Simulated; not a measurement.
# Layer-resolved density of states of Pt(531)

The density of states of Pt(531), projected onto the atoms of each layer (PBE, 14 × 14 k-points in the plane). Symbols along the top name the layers, the dashed line is the Fermi level. The brightest or darkest 1 % of values share one colour.

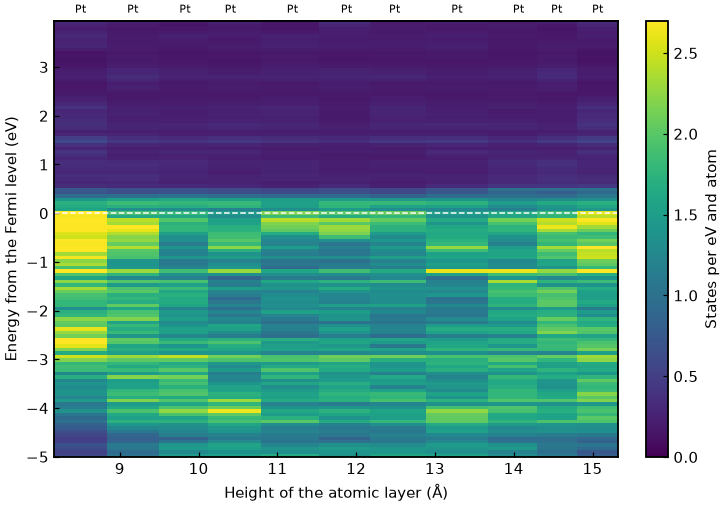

Within 1 eV of the Fermi level the lowest layer holds 1.83 states per eV and atom, the topmost 1.59 and the middle one 1.21. Near the lower face the layers keep the bulk's spacing, near the upper one they are relaxed. Spin–orbit coupling is left out.

Unless a measurement is named, the values are calculated.

Run time: 5.3 min on 4 threads of Arm Neoverse V1, shared host (SCF and DOS, PBE, Pt, 11 atoms, k-mesh 14×14×1, cutoff 420 eV).
